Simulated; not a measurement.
Pa₂N₃ (R-3m, No. 166): a calculation's starting geometry; the starting structure was generated, so it need not be a known form of this composition.

```cif
data_structure
_symmetry_space_group_name_H-M 'R-3m:H'
_symmetry_Int_Tables_number 166
_cell_length_a 3.7085
_cell_length_b 3.7085
_cell_length_c 25.8227
_cell_angle_alpha 90.000
_cell_angle_beta 90.000
_cell_angle_gamma 120.000
_cell_volume 307.56
loop_
_atom_site_label
_atom_site_type_symbol
_atom_site_symmetry_multiplicity
_atom_site_Wyckoff_symbol
_atom_site_fract_x
_atom_site_fract_y
_atom_site_fract_z
_atom_site_occupancy
Pa1 Pa 6 c 0.33333 0.66667 0.06567 1
N1 N 3 a 0.00000 0.00000 0.00000 1
N2 N 6 c 0.00000 0.00000 0.20800 1
```

What will a map of the projected electrostatic potential along [310] show? Computed as the sum of neutral-atom potentials (tabulated electron scattering factors, B = 0.5 Å²) projected along the beam and smoothed by 0.25 Å; brighter is more positive. The display is stretched by a gamma of 0.7; percentages refer to the linear signal.

Answer. The columns repeat on an oblique net of 1.21 × 8.62 Å with an angle of 93° (plane group p2). The brightest columns hold 1 Pa per repeat; in falling brightness follow 1 N (about 15 %). Brightness is counted from the darkest point of the image. The shortest distance between visible columns is 1.21 Å in projection. Along the beam the structure repeats every 9.81 Å.

```csv
column,atoms along the beam per repeat,peak brightness
Pa,1 Pa,100 %
N,1 N,15 %
```

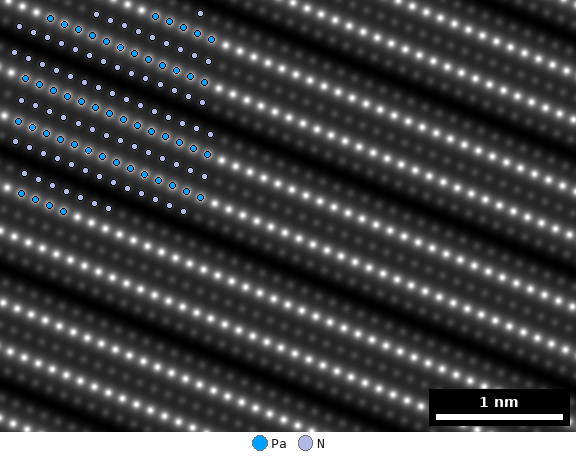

The simulated image, with the columns of the model marked in one corner.

What mean inner potential do neutral atoms give for this crystal?

Answer. About 21 V (the sum of the forward scattering factors over the cell volume; bonding usually lowers the true value).

Run time: a run of the PBEsol single point behind this (5 atoms in its input) took 8.9 s on 4 threads of Arm Neoverse V1, with a peak memory of 0.56 GiB. Command: `dft run input.yaml --threads 4 --pin off --max-ram 8192MiB --backend cpu --events-out ev --progress --plain --runs-dir out`. The host was shared, so the time is rough. The program was a development build.
